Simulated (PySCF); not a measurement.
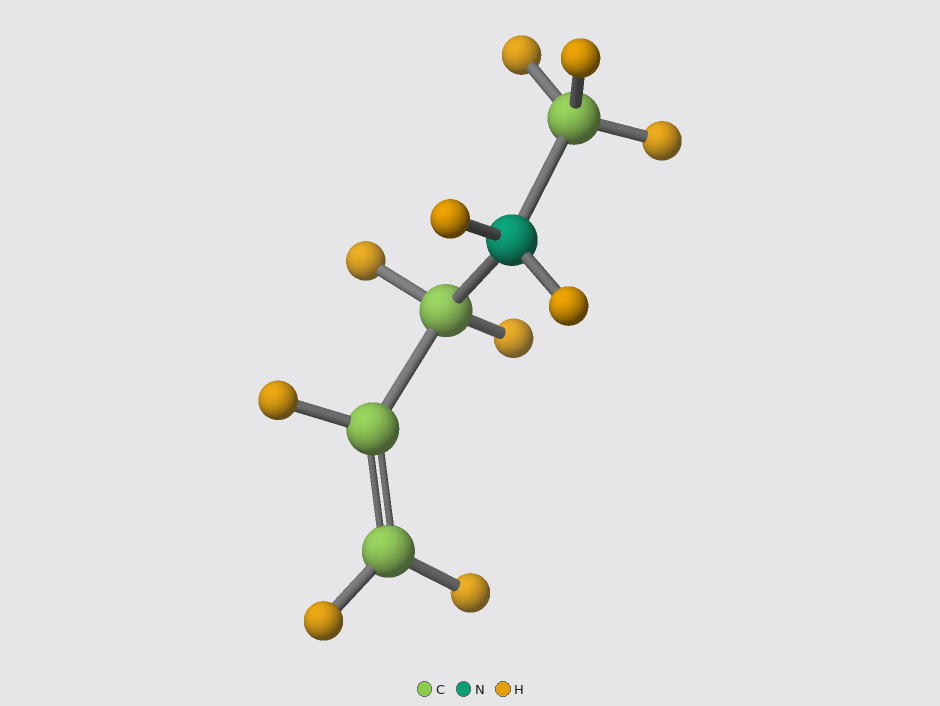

The species has charge +1 and is a spin singlet. Geometry: a frame of a GFN2-xTB molecular-dynamics simulation, not a minimum. Level of theory: PBE0/def2-SVPD, gas phase (PySCF 2.14.0). Excitations: vertical, linear response.

Give the HOMO–LUMO gap at this level.

Answer. 7.16 eV.

What is the HOMO energy (Kohn–Sham orbital)?

Answer. −12.18 eV.

Give the mean static polarisability at this level.

Answer. 57.4 bohr³.

Give the lowest vertical singlet excitation at this level.

Answer. 6.39 eV.

Timing: the TDDFT PBE0/def2-SVPD run behind this (15 atoms in its input) took 16 s of wall time on one thread of Intel Xeon Platinum 8375C, with a peak memory of 0.75 GiB. The host was shared with other jobs.
